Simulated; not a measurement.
# C₂H₇ClFNSi (SMILES C[SiH](N)C(F)Cl): what the fields show

The calculation's input:

```
crystal:
  periodic: [false, false, false]
  atoms:
    - { symbol: C, position_ang: [-0.1245, -1.6543, 0.5461] }
    - { symbol: Si, position_ang: [0.3301, 0.115, 0.0682] }
    - { symbol: "N", position_ang: [1.1479, 0.0572, -1.4407] }
    - { symbol: C, position_ang: [-1.039, 1.2968, 0.066] }
    - { symbol: F, position_ang: [-0.6944, 2.5126, -0.3523] }
    - { symbol: Cl, position_ang: [-1.7867, 1.4355, 1.7055] }
    - { symbol: H, position_ang: [-0.8931, -1.9992, -0.159] }
    - { symbol: H, position_ang: [-0.5668, -1.6186, 1.5325] }
    - { symbol: H, position_ang: [0.69, -2.2705, 0.5663] }
    - { symbol: H, position_ang: [1.3867, 0.5667, 1.0371] }
    - { symbol: H, position_ang: [1.468, 1.0003, -1.6517] }
    - { symbol: H, position_ang: [2.0613, -0.4648, -1.2827] }
    - { symbol: H, position_ang: [-1.959, 0.9886, -0.6206] }
basis:
  gaussian: { orbitals: def2-SVP }
hamiltonian:
  xc: pbe0
  dispersion: d4
relax:
  f_tol: 0.015
  max_steps: 40
output:
  orbitals: {}
```

Run with:

```sh
dft run input.yaml --threads 2 --pin off --max-ram 3072MiB --backend cpu --events-out ev --progress --plain --runs-dir out
```

The fields are those of the relaxed geometry.

Theory: RKS PBE0-D4/def2-SVP.

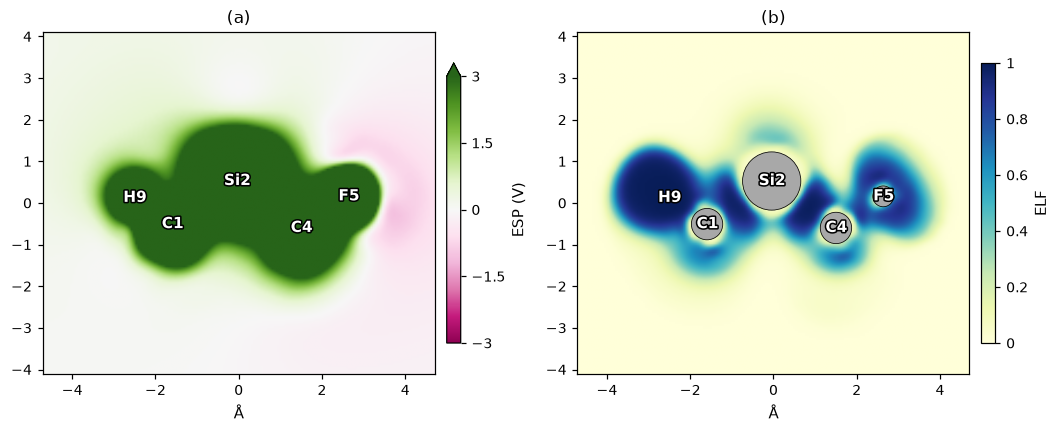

Figure 1. (a) electrostatic potential; (b) electron localisation function on the plane of atoms C1, Si2 and C4. Grey discs cover the atomic cores in the ELF map.

Interpret the plot.

Answer. The plane passes through C, Si, F and H nuclei.
C–F (1.37 Å): the ELF peaks at about 0.85 between the atoms; a shared but strongly polarised pair.
C–Si (1.87 Å): the ELF peaks at about 0.95 between the atoms; a covalent bond.
C–Si (1.91 Å): the ELF peaks at about 1 between the atoms (a shared electron pair).
C–H (1.10 Å): the ELF climbs to about 1 towards the hydrogen, as it does in any bond to H; a covalent bond by its length.
The ELF also peaks beside F5, away from the bonds: lone-pair regions.
In this plane, outside the dense part of the molecule, the potential is most negative (−1.0 V) near F5.

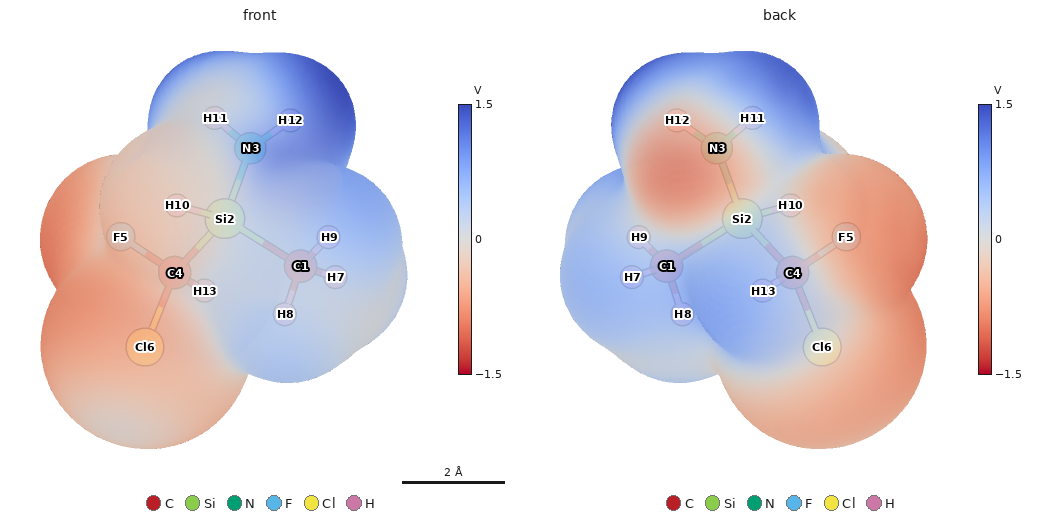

Figure 2. The electrostatic potential painted on the density surface at 0.001 e/bohr³, seen from the front and from behind; the colour scale runs from red (negative) to blue (positive).

Describe the electrostatic potential map.

Answer. The most negative region (about −0.9 V) lies over F5, the most positive (about +1.4 V) over H12.

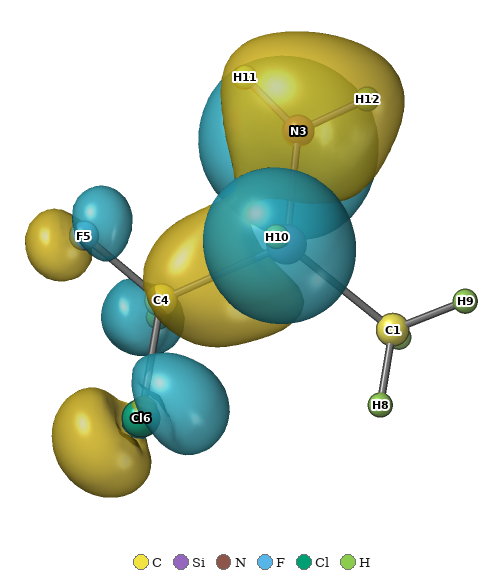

Figure 3. The HOMO at ±0.08 Å⁻³ᐟ² (yellow and cyan are the two phases), seen across its widest extent.

Where does this orbital lie, and at what energy?

Answer. It lies mainly on N3 (about 50 %), Si2 (about 15 %), H10 (about 10 %), C4 (about 10 %) and Cl6 (about 5 %). Its energy is −7.32 eV.

Run time: the PBE0-D4/def2-SVP relaxation behind this (13 atoms in its input) took 33 s of wall time on 2 threads of Intel Xeon 6975P-C (Granite Rapids), with a peak memory of 0.34 GiB. The host was shared, and the program was a development build.
